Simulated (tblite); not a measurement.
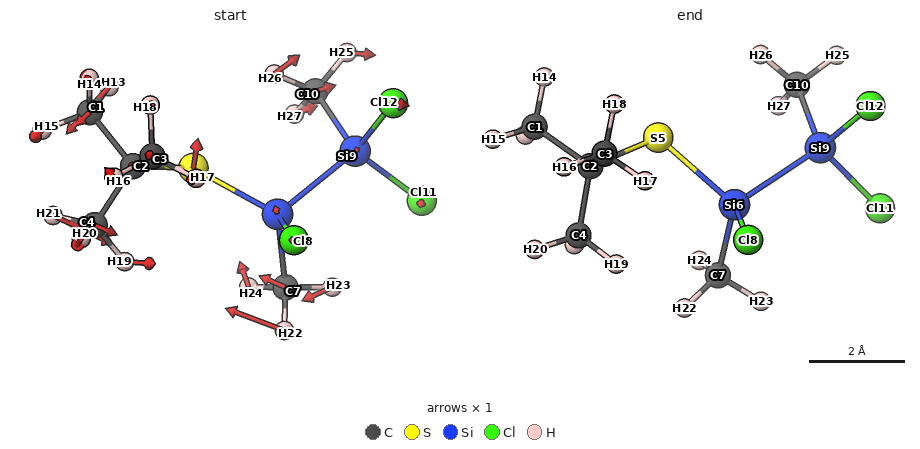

The structure of C$_{6}$H$_{15}$Cl$_{3}$SSi$_{2}$ before (left) and after (right) a relaxation, at one scale. The red arrows give the displacements, at their true length.

A ball-and-stick model, seen at a tilt.

All numbers below come from GFN2-xTB geometry optimisation, gas phase (tblite). 

Q: Describe what moved and what it gained.

A: Over 142 geometry steps the energy falls by 150.5 kJ/mol. H21 moves most after the best rigid fit: 1.51 Å. Largest moves by element: H 1.51 Å, S 0.74 Å, C 0.64 Å, Cl 0.40 Å, Si 0.21 Å. Near-neighbour distances that change, for instance: C2–S5 1.762 → 1.871 Å, S5–Si6 2.078 → 2.162 Å, Si6–Si9 2.257 → 2.328 Å, Si9–Cl12 2.081 → 2.030 Å. Among the angles between lasting bonds that change: C2–S5–Si6 120.8° → 110.4°, C3–C2–S5 116.8° → 108.6°, Si6–Si9–C10 105.5° → 112.5°. Among other motions, groups turn about C1–C2 by about 60°, C2–C4 by about 50°, C2–S5 by about 40°. The run took 5.7 s on 2 threads of Intel(R) Xeon(R) Platinum 8488C, on a shared host.
